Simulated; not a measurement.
# Electroresistance of Zr/AlN/NbC, part 4 of 8

Both polarities of the barrier in Zr/AlN/NbC, relaxed and compared. The lower electrode is Zr hcp(0001), the upper one NbC rock salt(111); the barrier is AlN wurtzite(0001) (whole bilayers). In the first transport cell, after relaxation, the nearest pair of electrode and barrier is Zr–N at 2.50 Å, at a slant, at the lower face and C–N at 2.42 Å, along the normal, at the upper one. All share a net of side 3.13 Å, which strains the lower electrode by -3.1 %, the upper one by -1.6 % and the barrier by +0.0 %, against typed lattice constants near PBE's. The first steps treat the bulk electrodes alone.

PBE DFT, plane waves, PAW files (the session's first sound run).

So far. Step 4 (Relaxing the interfaces, box 38.8 Å, polarity N face on …): The largest force component on a free atom ends at 0.018 eV/Å. At one or more of this run's solves the program warned of density in the dipole ramp over its bound, where dipole, forces and levels can be off.

## 5. Transmission over a wide range of energy, polarity N face on the lower electrode, gap between the electrodes 11.77 Å

This step: PBE DFT, plane waves, PAW files; ballistic transmission by layer matching between semi-infinite leads.

System of this step: Zr/AlN/NbC. The cell holds 34 atoms: 11 Zr, 4 N, 4 Al, 8 C and 7 Nb. Cell: a = 3.130 Å, b = 3.130 Å, c = 70.579 Å, α = 90.0°, β = 90.0°, γ = 120.0°. Regions: left electrode, 11 atoms (11 Zr); barrier, 8 atoms (4 N and 4 Al); right electrode, 15 atoms (8 C and 7 Nb). Vacuum lies along c.

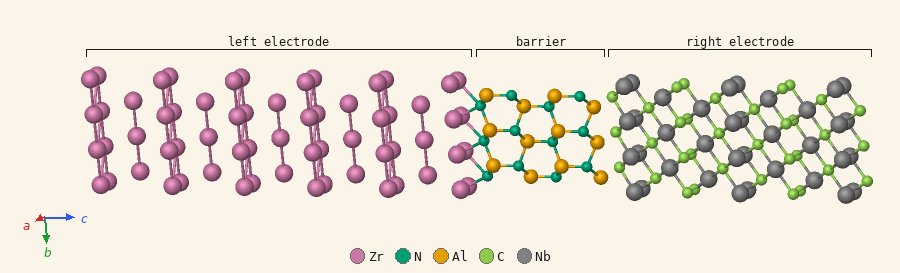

The cell of this step (zirconium pink, nitrogen teal, aluminium orange, carbon green, niobium grey). Bonds to atoms that aren't drawn are left out. 1×3×1 cells are drawn. Some periodic images of atoms are drawn too.

The relaxed core is set between ideal electrode layers (this cell holds 8 atomic planes between the electrodes; where that differs from the relaxed slab, whole periods were copied in or cut out without a new relaxation), which the solver continues as semi-infinite leads. A wide energy window on a coarse mesh (12×12) shows where the Fermi level lies against the barrier's bands; the projected density of states shows how far the metals' states reach in.

The input, input.yaml:

```yaml
crystal:
  lattice:
    - [3.13, 0.0, 0.0]
    - [-1.565, 2.7106595138, 0.0]
    - [0.0, 0.0, 70.5792563928]
  atoms:
    - { symbol: Zr, position: [0.0, 0.0, 0.0991792824] }
    - { symbol: Zr, position: [0.33333333, 0.66666667, 0.1369413823] }
    - { symbol: Zr, position: [0.0, 0.0, 0.1747034823] }
    - { symbol: Zr, position: [0.33333333, 0.66666667, 0.2124655823] }
    - { symbol: Zr, position: [0.0, 0.0, 0.2502276822] }
    - { symbol: Zr, position: [0.33333333, 0.66666667, 0.2879897822] }
    - { symbol: Zr, position: [0.0, 0.0, 0.3257518821] }
    - { symbol: Zr, position: [0.33333333, 0.66666667, 0.3635139821] }
    - { symbol: Zr, position: [0.0, 0.0, 0.4012760821] }
    - { symbol: Zr, position: [0.33333333, 0.66666667, 0.439038182] }
    - { symbol: Zr, position: [0.0, 0.0, 0.4773846849] }
    - { symbol: "N", position: [0.33333333, 0.66666667, 0.501809909] }
    - { symbol: Al, position: [0.66666667, 0.33333333, 0.5117106404] }
    - { symbol: "N", position: [0.66666667, 0.33333333, 0.5381703427] }
    - { symbol: Al, position: [0.33333333, 0.66666667, 0.5474681524] }
    - { symbol: "N", position: [0.33333333, 0.66666667, 0.5740033133] }
    - { symbol: Al, position: [0.66666667, 0.33333333, 0.5833376526] }
    - { symbol: "N", position: [0.66666667, 0.33333333, 0.6098973864] }
    - { symbol: Al, position: [0.33333333, 0.66666667, 0.6209816876] }
    - { symbol: C, position: [0.66666667, 0.33333333, 0.6441324045] }
    - { symbol: Nb, position: [0.0, 0.0, 0.6601067802] }
    - { symbol: C, position: [0.33333333, 0.66666667, 0.6786232369] }
    - { symbol: Nb, position: [0.66666667, 0.33333333, 0.6971396937] }
    - { symbol: C, position: [0.0, 0.0, 0.7156561504] }
    - { symbol: Nb, position: [0.33333333, 0.66666667, 0.7341726071] }
    - { symbol: C, position: [0.66666667, 0.33333333, 0.7526890638] }
    - { symbol: Nb, position: [0.0, 0.0, 0.7712055206] }
    - { symbol: C, position: [0.33333333, 0.66666667, 0.7897219773] }
    - { symbol: Nb, position: [0.66666667, 0.33333333, 0.808238434] }
    - { symbol: C, position: [0.0, 0.0, 0.8267548907] }
    - { symbol: Nb, position: [0.33333333, 0.66666667, 0.8452713474] }
    - { symbol: C, position: [0.66666667, 0.33333333, 0.8637878042] }
    - { symbol: Nb, position: [0.0, 0.0, 0.8823042609] }
    - { symbol: C, position: [0.33333333, 0.66666667, 0.9008207176] }
kpoints:
  mp_grid: { grid: [12, 12, 1] }
scf:
  occupations: { method: fermi_dirac, width: 0.1 }
  max_iter: 150
hamiltonian:
  xc: pbe
output:
  transmission:
    kmesh: [12, 12]
    e_range: [-2, 3]
    de: 0.1
    leads: [[4, 6], [26, 28]]
  dos: { projected: true, e_range: [-6, 5], de: 0.05 }
  write_potential: true
  write_density: true
  volumetric_format: npy
  elf: true
```

Launch:

```bash
> dft run input.yaml --threads 4 --pin off --max-ram 12288MiB --backend cpu --events-out ev --progress --plain --runs-dir out
```

Numbers of over 12 decimals in the logs are rounded to 6 here.

Output:

```text
[...]
Crystal: 34 atoms, lattice volume = 598.820 Å³
Basis set: ecut = 420 eV, 11611 PW (Γ)
Bands: 178, of which v1, the nominal top of the filled ones, is band 144 counted from 1 (143 counted from 0)
Symmetry: 6 space group operations
[...]
k-points: 19 of 144 (time reversal used)
[...]
SCF iter   1: F=—  HF=-83595.991919 eV  |F-HF|=—  |Δ(HF+E_count)|=         —  Δρ=2.35e-2  dr2=1.40e3  ethr=1.77e-3  ⟨swp⟩=8.7  Hψ=15987  notcnv=0
[...]
SCF iter  12: F=-83593.507491 eV  HF=-83593.507491 eV  |F-HF|=2.30e-8  |Δ(HF+E_count)|=   2.46e-9  Δρ=1.30e-6  dr2=3.38e-8  ethr=3.48e-11  ⟨swp⟩=11.1  Hψ=8943  notcnv=0
SCF 1 converged in 12 iterations: F = -83593.507491 eV  dr2 = 3.38e-8
[...]
transmission: 139 of 1387 steps passed
transmission: 278 of 1387 steps passed
[...]
transmission: 1387 of 1387 steps passed
WARN: The output density's exchange-correlation potential varies sharply where the density is thin. Do not read a vacuum level from v_tot or v_xc, or from such a field of the output density. On a cell that repeats whose density bears no net charge and no dipole along the vacuum's axis use v_es (v_loc + v_h of the components); under efield.dipole_correction with no amplitude use v_es + v_field, which holds any externa [...]
SCF converged after 12 iterations
Free energy (F): -83593.507491 eV
[...]
Internal energy: -83592.837008 eV  (E = F + TS)
E sigma→0 (E₀):  -83593.172250 eV
Entropy (-TS):   -0.670483 eV (-19.720 meV/atom)
Fermi energy:    11.388672 eV
[...]
--- Band table (eV; the first three rows and the last of 19) ---
  k-point 0: bands = [... 140 lower, 11.5260, 11.5891, 11.6547, 11.6767, 11.6767, 11.7673, 11.8664, 11.9337, ... 30 higher]
  k-point 1: bands = [... 140 lower, 11.6016, 11.6214, 11.6544, 11.7318, 11.7582, 11.8301, 11.8381, 11.9696, ... 30 higher]
  k-point 2: bands = [... 140 lower, 11.2738, 11.3421, 11.3838, 11.4467, 11.5021, 11.5544, 11.6563, 11.6907, ... 30 higher]
  k-point 18: bands = [... 140 lower, 10.9264, 11.4322, 11.4639, 11.4747, 11.4849, 11.5055, 11.5259, 11.5460, ... 30 higher]
--- Transmission ---
  basis      : 73 plane waves across, 73 finite elements along
  points     : 19, standing for a mesh of 12 x 12
  energies   : 51 from -2.000000 to 3.000000 eV about the Fermi level, 0.100000 eV apart; the leads are filled to 0.000000 eV, and channels, transmission and decay are at 0.000000 eV
  crystal 0  : Zr2, at the sites [4, 6], period 5.3304 Å, over 26.65 Å; its Hamiltonian steps by up to 60.7 meV: too much for a lead, lay more layers or, if its atoms are ordered, name the step of that order
    offset         : up to 0.0000 Å between an atom of the period and one for which it stands
    channels       : 6.597222e-1 a spin
    conductance    : none, the energies end too early or step too widely for 300 K: set another output.transmission.e_range or a lower de, or, where they end at an eighth of basis.ecutwfc, a higher one
    slowest decay  : 0.0238 /Å at (0.4167, 0.0833)
  crystal 1  : Nb1C1, at the sites [26, 28], period 2.6138 Å, over 18.30 Å; its Hamiltonian steps by up to 13.6 meV
[...]
channels       : 1.250000e0 a spin
[...]
slowest decay  : 0.3522 /Å at (0.3333, 0.3333)
  junction   : crystal 0 to crystal 1, 19.69 to 54.31 Å
    transmission   : 3.152283e-4 a spin
[...]
```

It took 3.9 min on 4 threads of Arm Neoverse V1, shared host; peak memory 3.7 GiB.

This run has no spin polarisation although its electron count is odd.

This step gave:

* free energy: -83593.5075 eV
* Fermi energy: 11.39 eV
* level to which the leads are filled: 0 eV from the Fermi level
* transmission at the Fermi level (a spin, zone mean): 3.15e-4
* channels of the lower lead: 0.6597
* channels of the upper lead: 1.25
* potential step in the lower lead: 60.7 meV
* potential step in the upper lead: 13.6 meV

One spin. The transmission, zone mean by energy, zero at the Fermi level:

```
energy (eV)  transmission, zone mean
      -2.00                  0.00121
      -1.70                        0
      -1.40                   5.9e-5
      -1.10                   2.2e-4
      -0.80                   8.9e-4
      -0.50                  0.00108
      -0.20                   7.8e-4
       0.00                   3.2e-4
       0.10                   3.8e-4
       0.40                   4.1e-4
       0.60                   5.5e-4
       0.90                  0.00119
       1.20                  0.00113
       1.50                   7.7e-4
       1.80                  0.00124
       2.10                   0.0195
       2.40                   0.0138
       2.50                   0.0210
       2.70                  0.00616
       3.00                  0.00983
```

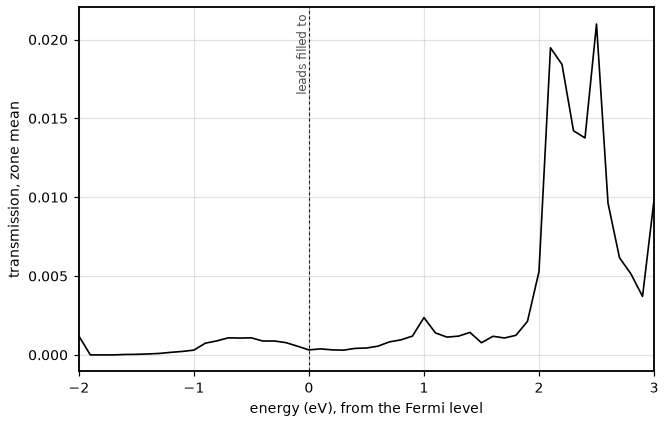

Transmission, zone mean, plotted against energy.

One spin. Table of open channels, zone mean by energy, zero at the Fermi level:

```
energy (eV)  lower lead  upper lead
    -2.0000       0.868       0.417
    -1.8000       0.743       0.333
    -1.5000       0.618       0.451
    -1.3000       0.812       0.514
    -1.0000        1.24       0.812
    -0.8000        1.35       0.938
    -0.5000       0.854        1.01
    -0.3000       0.729       0.972
     0.0000       0.660        1.25
     0.2000        1.31        1.29
     0.5000       0.972        1.35
     0.7000        1.19        1.43
     1.0000       0.924        1.81
     1.2000        1.01        1.81
     1.5000       0.951        1.51
     1.7000        1.16        2.01
     2.0000        1.08        2.24
     2.2000        1.03        2.04
     2.5000        1.24        1.48
     2.7000        1.28        1.27
     3.0000        1.09        1.15
```

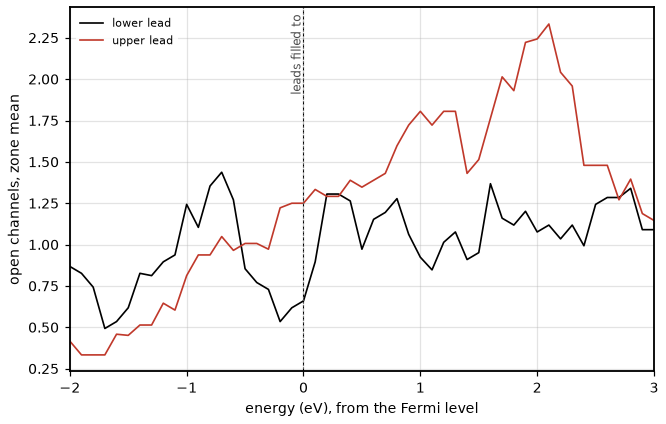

Open channels, zone mean, plotted against energy.

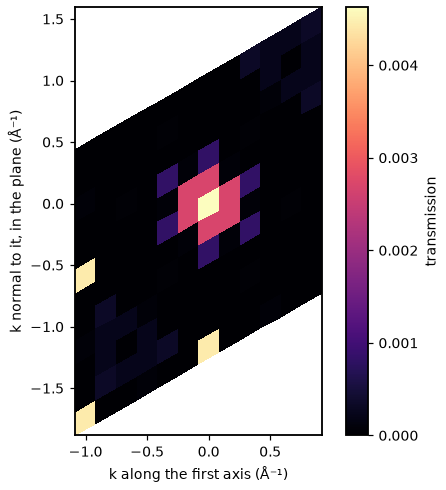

Transmission over k1 and k2. At 0.0000 eV from the Fermi level.

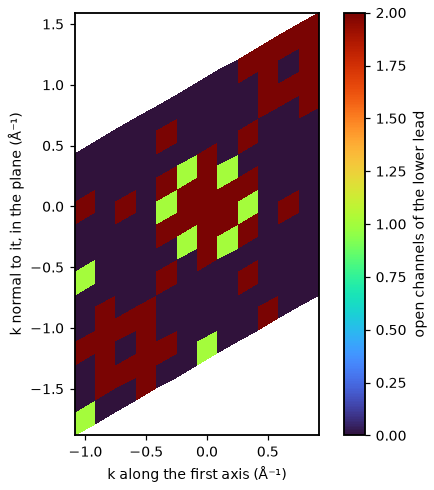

Open channels of the lower lead over k1 and k2. At 0.0000 eV from the Fermi level.

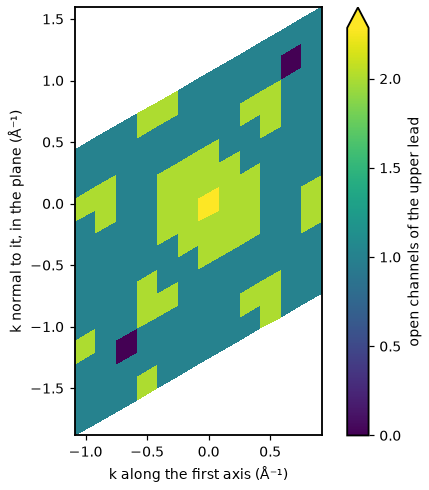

Open channels of the upper lead over k1 and k2. At 0.0000 eV from the Fermi level.

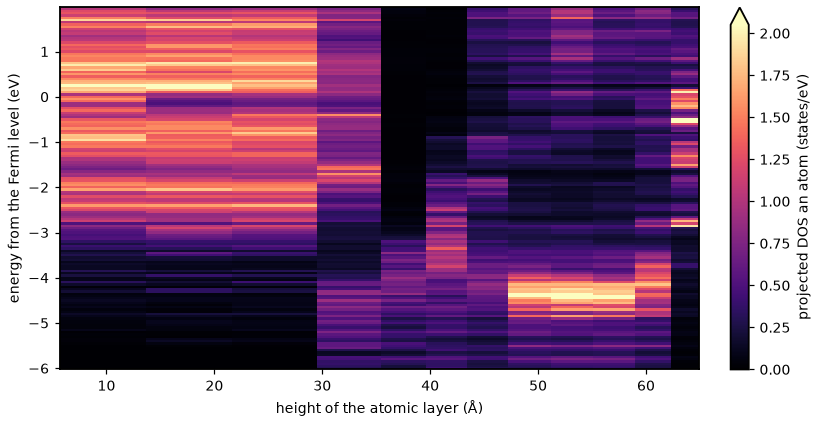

Projected DOS an atom over height of the atomic layer and energy from the Fermi level. Layers: Zr Zr Zr Zr Zr Zr Zr Zr Zr Zr Zr N Al N Al N Al N Al C Nb C Nb C Nb C Nb C Nb C Nb C Nb C; projections on atoms miss part of the total, and the computed bands can run out at the top of the range; a column is the mean of 3 neighbouring layers, the last of those left over.

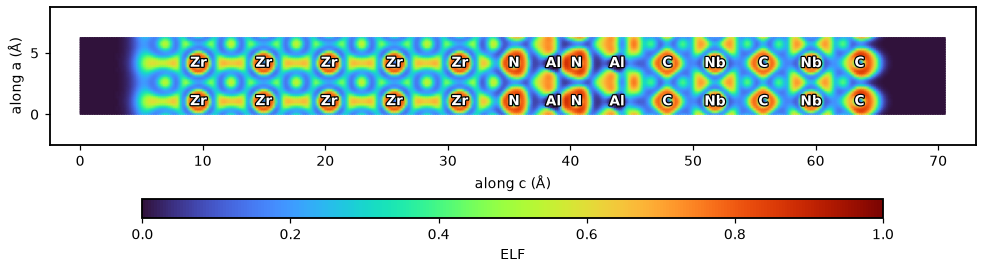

ELF in the ca plane at fractional y = 0.667, with atoms of Zr and N and Al and C and Nb within 0.2 Å of it. It is the smooth field of the valence electrons, not physical close to the nuclei.

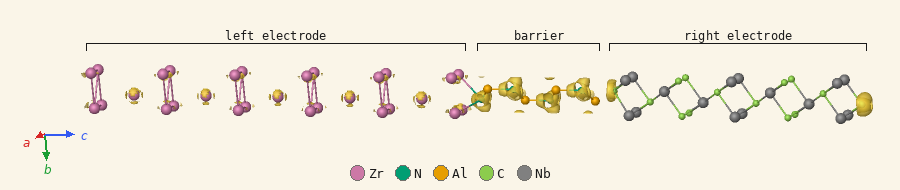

Surface of ELF = 0.81. Bonds to atoms that aren't drawn are left out.

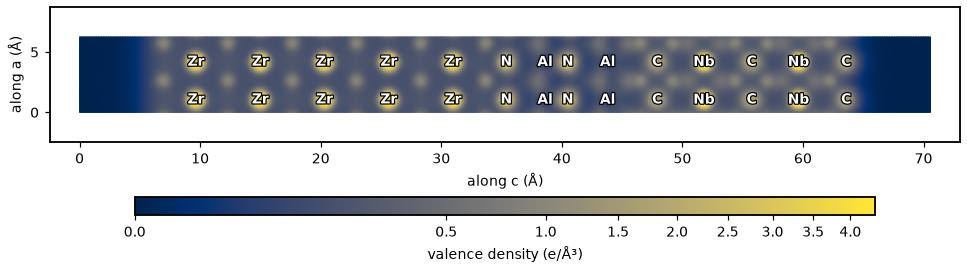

Valence density in the ca plane at fractional y = 0.667, with atoms of Zr and N and Al and C and Nb within 0.2 Å of it. It is the smooth field of the valence electrons, not physical close to the nuclei. The colour scale is stretched toward low values.

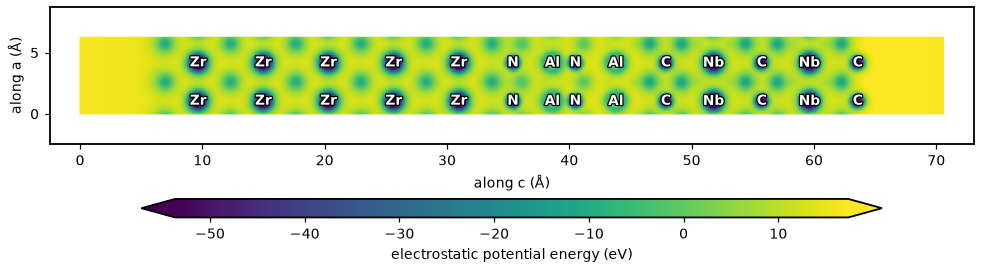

Electrostatic potential energy in the ca plane at fractional y = 0.667, with atoms of Zr and N and Al and C and Nb within 0.2 Å of it. With pseudopotentials it is smooth inside the atoms' cores, unlike the true potential.

At the Fermi level the transmission is 3.2e-4, as a zone mean for one spin on this coarse mesh. At the Fermi level the layers of this cell's barrier hold from 0.0038 to 0.100 states an eV and atom. In the worse lead the potential repeats within 61 meV, which the program flags as too much for a lead, so G carries that doubt.

(Continued in part 5 of 8.)

[Logs are printed without paths, hosts, clocks, repeated set-up lines and the standing remarks that a program may print on its own settings, such as how far it seeks lower states.]

[Hosts, paths, dates, database ids (printed as entryN), source tags and the programs' standing remarks are cut or masked in the printed files.]
